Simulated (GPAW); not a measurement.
# 1 ML Fe on Ir(111), fcc site, 1 substrate layers: a ladder in the plane-wave cutoff, part 2 of 2

Aim: see how far moments and order energies of 1 ML Fe on Ir(111), fcc site, 1 substrate layers move with the plane-wave cutoff, and what each rung costs.

GPAW 26.7.0; PBE; plane waves with GPAW's PAW setups, scalar-relativistic.

So far, largest spin moment in the augmentation sphere (μB): step 2 (rung 1 (250 eV), start ferro +) 2.87; step 4 (rung 2 (325 eV), start ferro +) 2.88; step 5 (rung 2 (325 eV), start antiferro q=(0,1/2,0) +-) 2.78; step 6 (rung 3 (400 eV), start ferro +) 2.88; step 7 (rung 3 (400 eV), start antiferro q=(0,1/2,0) +-) 2.79.

### Step 8. Rung 4 (500 eV), start ferro +

order1.py

```python
import json
import numpy as np
from ase import Atoms
from ase.parallel import paropen, parprint
from gpaw import GPAW

atoms = Atoms(['Ir', 'Fe'],
    cell=[[2.709068, 0.0, 0.0],
         [-1.354534, 2.346121, 0.0],
         [0.0, 0.0, 16.095099]],
    scaled_positions=[[0.0, 0.0, 0.434915],
         [0.666667, 0.333333, 0.565085]],
    pbc=True,
    magmoms=[0.0, 2.8])
atoms.calc = GPAW(mode={'name': 'pw', 'ecut': 500},
    xc='PBE',
    kpts={'size': (12, 12, 1), 'gamma': True},
    occupations={'name': 'fermi-dirac', 'width': 0.1},
    convergence={'density': 1e-05, 'energy': 1e-05},
    maxiter=200,
    symmetry={'tolerance': 1e-4},
    txt='order1.txt')
e = atoms.get_potential_energy(force_consistent=True)
res = {'free_energy': e, 'energy_sigma0': atoms.get_potential_energy(), 'fermi_energy': atoms.calc.get_fermi_level()}
res['moments'] = atoms.get_magnetic_moments().tolist()
res['total'] = atoms.get_magnetic_moment()
parprint('site moments (muB):', np.round(res['moments'], 3))
parprint(f"total moment: {res['total']:.3f} muB")
parprint(f'free energy: {e:.6f} eV')
atoms.calc.write('order1.gpw')
with paropen('results.json', 'w') as f:
    json.dump(res, f)
```

Run with:

```bash
$ OMP_NUM_THREADS=1 mpirun -n 2 gpaw python order1.py > order1.log
```

Numbers of over 12 decimals in the logs are rounded to 6 here.

Output:

```text
site moments (muB): [0.145 2.885]
total moment: 3.152 muB
free energy: -16.787536 eV

--- order1.txt ---
Input parameters:
  mode=PW(ecut=500),
  convergence={'density': 1e-05, 'energy': 1e-05},
  kpts=MonkhorstPack(size=(12, 12, 1), gamma=True),
  maxiter=200,
  occupations=Occupations(name='fermi-dirac', width=0.1),
  symmetry=Symmetry(tolerance=0.0001),
  xc=XC(name='PBE')

Diagonalizing LCAO Hamiltonian
[...]
|          6 |        -3.332 |     1.000 |        -3.101 |     1.000 |
|          7 |        -3.332 |     1.000 |        -2.189 |     1.000 |
[...]
|         16 |         4.077 |     0.000 |         4.238 |     0.000 |
|         17 |         4.445 |     0.000 |         4.587 |     0.000 |
|         18 |         6.104 |     0.000 |         6.223 |     0.000 |
|         19 |         7.193 |     0.000 |         7.421 |     0.000 |

No gap
No difference between direct/indirect transitions

[key lines of the parts left out:]
Free energy:     -16.787536
Converged in 17 steps
dipole moment: (-2.717210, -9.769334, 0.032199)  # |e|*Ang
Fermi level: -0.436
```

Run time: 20 s. Hardware: 2 MPI ranks of Arm Neoverse V2, shared host; peak memory 0.42 GiB; 39 s of CPU time.

This step gave:

| Item | Value |
| --- | --- |
| magnetization | 3.152 μB |
| final state | ferromagnetic |
| largest moment | 2.885 μB |

The largest moment is that of rung 3, at 1.1 times its CPU time.

### Step 9. Rung 4 (500 eV), start antiferro q=(0,1/2,0) +-

order2.py

```python
import json
import numpy as np
from ase import Atoms
from ase.parallel import paropen, parprint
from gpaw import GPAW

atoms = Atoms(['Ir', 'Ir', 'Fe', 'Fe'],
    cell=[[2.709068, 0.0, 0.0],
         [-2.709068, 4.692242, 0.0],
         [0.0, 0.0, 16.095099]],
    scaled_positions=[[0.0, 0.0, 0.434915],
         [0.0, 0.5, 0.434915],
         [0.666667, 0.1666665, 0.565085],
         [0.666667, 0.6666665, 0.565085]],
    pbc=True,
    magmoms=[0.0, 0.0, 2.8, -2.8])
atoms.calc = GPAW(mode={'name': 'pw', 'ecut': 500},
    xc='PBE',
    kpts={'size': (12, 6, 1), 'gamma': True},
    occupations={'name': 'fermi-dirac', 'width': 0.1},
    convergence={'density': 1e-05, 'energy': 1e-05},
    maxiter=200,
    symmetry={'tolerance': 1e-4},
    txt='order2.txt')
e = atoms.get_potential_energy(force_consistent=True)
res = {'free_energy': e, 'energy_sigma0': atoms.get_potential_energy(), 'fermi_energy': atoms.calc.get_fermi_level()}
res['moments'] = atoms.get_magnetic_moments().tolist()
res['total'] = atoms.get_magnetic_moment()
parprint('site moments (muB):', np.round(res['moments'], 3))
parprint(f"total moment: {res['total']:.3f} muB")
parprint(f'free energy: {e:.6f} eV')
atoms.calc.write('order2.gpw')
with paropen('results.json', 'w') as f:
    json.dump(res, f)
```

Run with:

```bash
$ OMP_NUM_THREADS=1 mpirun -n 2 gpaw python order2.py > order2.log
```

Output:

```text
site moments (muB): [ 0.021 -0.021  2.789 -2.789]
total moment: 0.000 muB
free energy: -33.522177 eV

--- order2.txt ---
Input parameters:
  mode=PW(ecut=500),
  convergence={'density': 1e-05, 'energy': 1e-05},
  kpts=MonkhorstPack(size=(12, 6, 1), gamma=True),
  maxiter=200,
  occupations=Occupations(name='fermi-dirac', width=0.1),
  symmetry=Symmetry(tolerance=0.0001),
  xc=XC(name='PBE')

[...]
|         17 |        -2.259 |     1.000 |        -2.259 |     1.000 |
[...]
|         27 |         0.834 |     0.000 |         0.834 |     0.000 |
|         28 |         1.180 |     0.000 |         1.180 |     0.000 |
|         29 |         1.388 |     0.000 |         1.388 |     0.000 |
|        ... |               |           |               |           |
|         31 |         4.205 |     0.000 |         4.205 |     0.000 |

No gap
No difference between direct/indirect transitions

[key lines of the parts left out:]
Free energy:     -33.522177
Converged in 20 steps
dipole moment: (-5.455708, -19.536102, 0.052201)  # |e|*Ang
Fermi level: -0.412
```

Wall time 2.5 min (2 MPI ranks); peak memory 0.72 GiB; 5.1 min of CPU time.

Read from the output:

```yaml
magnetization: 0 μB
final_state: antiferromagnetic
largest_moment: 2.789 μB
```

This start lies +26.4 meV a seeded atom from the first, a change of +1.6 meV since rung 3; its largest moment is 2.79 μB.

### Step 10. Rung 5 (650 eV), start ferro +

order1.py is the script of step 8 with these lines changed:

```diff
@@ -14,3 +14,3 @@
     magmoms=[0.0, 2.8])
-atoms.calc = GPAW(mode={'name': 'pw', 'ecut': 500},
+atoms.calc = GPAW(mode={'name': 'pw', 'ecut': 650},
     xc='PBE',
```

Run with:

```bash
$ OMP_NUM_THREADS=1 mpirun -n 2 gpaw python order1.py > order1.log
```

Output:

```text
site moments (muB): [0.145 2.885]
total moment: 3.152 muB
free energy: -16.808781 eV

--- order1.txt ---
Input parameters:
  mode=PW(ecut=650),
  convergence={'density': 1e-05, 'energy': 1e-05},
  kpts=MonkhorstPack(size=(12, 12, 1), gamma=True),
  maxiter=200,
  occupations=Occupations(name='fermi-dirac', width=0.1),
  symmetry=Symmetry(tolerance=0.0001),
  xc=XC(name='PBE')

Diagonalizing LCAO Hamiltonian
[...]
|          6 |        -3.332 |     1.000 |        -3.101 |     1.000 |
|          7 |        -3.332 |     1.000 |        -2.189 |     1.000 |
[...]
|         16 |         4.081 |     0.000 |         4.248 |     0.000 |
|         17 |         4.449 |     0.000 |         4.590 |     0.000 |
|         18 |         6.124 |     0.000 |         6.242 |     0.000 |
|         19 |         7.198 |     0.000 |         7.430 |     0.000 |

No gap
No difference between direct/indirect transitions

[key lines of the parts left out:]
Free energy:     -16.808781
Converged in 17 steps
dipole moment: (-2.723425, -9.766894, 0.032207)  # |e|*Ang
Fermi level: -0.436
```

Wall time 26 s (2 MPI ranks); peak memory 0.49 GiB; 53 s of CPU time.

This step gave:

- magnetization: 3.152 μB
- final state: ferromagnetic
- largest moment: 2.885 μB

The largest moment is that of rung 4, at 1.3 times its CPU time.

### Step 11. Rung 5 (650 eV), start antiferro q=(0,1/2,0) +-

order2.py is the script of step 9 with these lines changed:

```diff
@@ -16,3 +16,3 @@
     magmoms=[0.0, 0.0, 2.8, -2.8])
-atoms.calc = GPAW(mode={'name': 'pw', 'ecut': 500},
+atoms.calc = GPAW(mode={'name': 'pw', 'ecut': 650},
     xc='PBE',
```

Run with:

```bash
$ OMP_NUM_THREADS=1 mpirun -n 2 gpaw python order2.py > order2.log
```

Output:

```text
site moments (muB): [ 0.021 -0.021  2.789 -2.789]
total moment: -0.000 muB
free energy: -33.564455 eV

--- order2.txt ---
Input parameters:
  mode=PW(ecut=650),
  convergence={'density': 1e-05, 'energy': 1e-05},
  kpts=MonkhorstPack(size=(12, 6, 1), gamma=True),
  maxiter=200,
  occupations=Occupations(name='fermi-dirac', width=0.1),
  symmetry=Symmetry(tolerance=0.0001),
  xc=XC(name='PBE')

[...]
|         17 |        -2.259 |     1.000 |        -2.259 |     1.000 |
[...]
|         27 |         0.834 |     0.000 |         0.834 |     0.000 |
|         28 |         1.180 |     0.000 |         1.180 |     0.000 |
|         29 |         1.387 |     0.000 |         1.387 |     0.000 |
|        ... |               |           |               |           |
|         31 |         4.211 |     0.000 |         4.211 |     0.000 |

No gap
No difference between direct/indirect transitions

[key lines of the parts left out:]
Free energy:     -33.564455
Converged in 22 steps
dipole moment: (-5.468212, -19.531253, 0.052214)  # |e|*Ang
Fermi level: -0.413
```

The job ended after 3.7 min (2 MPI ranks; peak memory 0.9 GiB).

This step gave:

```
magnetization  : 0 μB
final state    : antiferromagnetic
largest moment : 2.789 μB
```

This start lies +26.6 meV a seeded atom from the first, a change of +0.1 meV since rung 4; its largest moment is 2.79 μB.

### Step 12. Rung 6 (800 eV), start ferro +

order1.py is the script of step 10 with these lines changed:

```diff
@@ -14,3 +14,3 @@
     magmoms=[0.0, 2.8])
-atoms.calc = GPAW(mode={'name': 'pw', 'ecut': 650},
+atoms.calc = GPAW(mode={'name': 'pw', 'ecut': 800},
     xc='PBE',
```

Run with:

```bash
$ OMP_NUM_THREADS=1 mpirun -n 2 gpaw python order1.py > order1.log
```

Output:

```text
site moments (muB): [0.146 2.887]
total moment: 3.152 muB
free energy: -16.830676 eV

--- order1.txt ---
Input parameters:
  mode=PW(ecut=800),
  convergence={'density': 1e-05, 'energy': 1e-05},
  kpts=MonkhorstPack(size=(12, 12, 1), gamma=True),
  maxiter=200,
  occupations=Occupations(name='fermi-dirac', width=0.1),
  symmetry=Symmetry(tolerance=0.0001),
  xc=XC(name='PBE')

Diagonalizing LCAO Hamiltonian
[...]
|          6 |        -3.332 |     1.000 |        -3.100 |     1.000 |
|          7 |        -3.332 |     1.000 |        -2.189 |     1.000 |
[...]
|         16 |         4.079 |     0.000 |         4.252 |     0.000 |
|         17 |         4.453 |     0.000 |         4.593 |     0.000 |
|         18 |         6.138 |     0.000 |         6.262 |     0.000 |
|         19 |         7.196 |     0.000 |         7.431 |     0.000 |

No gap
No difference between direct/indirect transitions

[key lines of the parts left out:]
Free energy:     -16.830676
Converged in 17 steps
dipole moment: (-2.728261, -9.764143, 0.032253)  # |e|*Ang
Fermi level: -0.436
```

Wall time 46 s (2 MPI ranks); peak memory 0.52 GiB; 92 s of CPU time.

Numbers from this step:

| Quantity | Value |
| --- | --- |
| magnetization | 3.152 μB |
| final state | ferromagnetic |
| largest moment | 2.887 μB |

The largest moment is that of rung 5, at 1.8 times its CPU time.

### Step 13. Rung 6 (800 eV), start antiferro q=(0,1/2,0) +-

order2.py is the script of step 11 with these lines changed:

```diff
@@ -16,3 +16,3 @@
     magmoms=[0.0, 0.0, 2.8, -2.8])
-atoms.calc = GPAW(mode={'name': 'pw', 'ecut': 650},
+atoms.calc = GPAW(mode={'name': 'pw', 'ecut': 800},
     xc='PBE',
```

Run with:

```bash
$ OMP_NUM_THREADS=1 mpirun -n 2 gpaw python order2.py > order2.log
```

Output:

```text
site moments (muB): [ 0.021 -0.021  2.791 -2.791]
total moment: 0.000 muB
free energy: -33.607584 eV

--- order2.txt ---
Input parameters:
  mode=PW(ecut=800),
  convergence={'density': 1e-05, 'energy': 1e-05},
  kpts=MonkhorstPack(size=(12, 6, 1), gamma=True),
  maxiter=200,
  occupations=Occupations(name='fermi-dirac', width=0.1),
  symmetry=Symmetry(tolerance=0.0001),
  xc=XC(name='PBE')

[...]
|         17 |        -2.259 |     1.000 |        -2.259 |     1.000 |
[...]
|         27 |         0.833 |     0.000 |         0.833 |     0.000 |
|         28 |         1.180 |     0.000 |         1.180 |     0.000 |
|         29 |         1.387 |     0.000 |         1.387 |     0.000 |
|        ... |               |           |               |           |
|         31 |         4.210 |     0.000 |         4.210 |     0.000 |

No gap
No difference between direct/indirect transitions

[key lines of the parts left out:]
Free energy:     -33.607584
Converged in 20 steps
dipole moment: (-5.477896, -19.525778, 0.052330)  # |e|*Ang
Fermi level: -0.413
```

It took 5.8 min on 2 MPI ranks; peak memory 1.2 GiB; 12 min of CPU time.

This step gave:

```yaml
magnetization: 0 μB
final_state: antiferromagnetic
largest_moment: 2.791 μB
```

This start lies +26.9 meV a seeded atom from the first, a change of +0.3 meV since rung 5; its largest moment is 2.79 μB.

### Step 14. A faulty input

An input with a fault is tried, to see how the program answers.

run.py

```python
import json
import numpy as np
from ase import Atoms
from ase.parallel import paropen, parprint
from gpaw import GPAW

atoms = Atoms(['Ir', 'Fe'],
    cell=[[2.709068, 0.0, 0.0],
         [-1.354534, 2.346121, 0.0],
         [0.0, 0.0, 16.095099]],
    scaled_positions=[[0.0, 0.0, 0.434915],
         [0.666667, 0.333333, 0.565085]],
    pbc=True,
    magmoms=[0.0, 2.8])
atoms.calc = GPAW(mode={'name': 'pw', 'ecut': 550},
    xc='PBE',
    kpts={'size': (12, 12, 1), 'gamma': True},
    occupations={'name': 'fermi-dirac', 'width': 0.1},
    convergence={'density': 1e-05, 'energy': 1e-05},
    nbands=2,
    maxiter=100,
    symmetry={'tolerance': 1e-4},
    txt='run.txt')
e = atoms.get_potential_energy(force_consistent=True)
res = {'free_energy': e, 'energy_sigma0': atoms.get_potential_energy(), 'fermi_energy': atoms.calc.get_fermi_level()}
res['moments'] = atoms.get_magnetic_moments().tolist()
res['total'] = atoms.get_magnetic_moment()
parprint('site moments (muB):', np.round(res['moments'], 3))
parprint(f"total moment: {res['total']:.3f} muB")
parprint(f'free energy: {e:.6f} eV')
atoms.calc.write('run.gpw')
with paropen('results.json', 'w') as f:
    json.dump(res, f)
```

Run with:

```bash
$ OMP_NUM_THREADS=1 mpirun -n 2 gpaw python run.py > run.log
```

Output:

```text
ValueError: Too few bands!  Electrons: 23.0, bands: 2
```

Wall time 12 s (2 MPI ranks); peak memory 0.28 GiB.

The run ended with an error.

The program's message: “ValueError: Too few bands! Electrons: 23.0, bands: 2”

The fault put into the input: fewer bands than electrons.

There must be at least one state for every electron of the larger spin.

### Step 15. Side by side

Ladder, by row:

```tsv
rung	cutoff (eV)	state from the first start	state from the second start	second less first (meV a seeded atom)	moment, first (μB)	moment, second (μB)	CPU time (s)
1	250	ferromagnetic	antiferromagnetic	22.65	2.871	2.778	127.9
2	325	ferromagnetic	antiferromagnetic	24.96	2.877	2.782	201.7
3	400	ferromagnetic	antiferromagnetic	24.88	2.882	2.786	298.9
4	500	ferromagnetic	antiferromagnetic	26.45	2.885	2.789	343.9
5	650	ferromagnetic	antiferromagnetic	26.55	2.885	2.789	494.1
6	800	ferromagnetic	antiferromagnetic	26.88	2.887	2.791	791
```

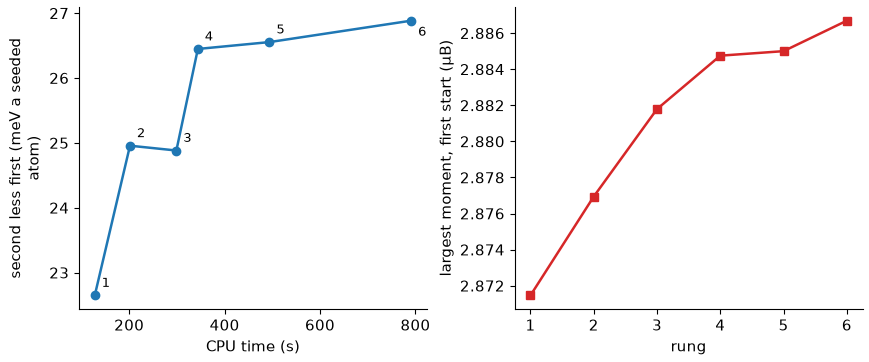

Result against cost, rungs numbered as in the table, and the moment by rung.

### Step 16. Summary of results

```json
{
  "range of the moment in the table, first start": "2.87 to 2.89 μB",
  "range of CPU time": "2.1 min to 13 min",
  "range of the energy difference": "22.6 to 26.9 meV a seeded atom",
  "first rung from which all stay within 2 meV of the last": "4"
}
```

What this shows: From rung 4 on the result stays within 0.44 meV of the last rung, inside the margin of 2 meV set for it, at 43 % of the last rung's cost. The first start ends lower on every rung of the table; whether functional and cell give the true order is another question.

[Logs and program files are shortened in this print: banners, set-up blocks, solver, clock and traceback lines can be left out without a mark of their own.]

[Logs are printed without paths, hosts, clocks, repeated set-up lines and the standing remarks that a program may print on its own settings, such as how far it seeks lower states.]

[Hosts, paths, dates, database ids (printed as entryN), source tags and the programs' standing remarks are cut or masked in the printed files.]

[Where a cell is said to come from a database of computed structures, the database is the Materials Project.]
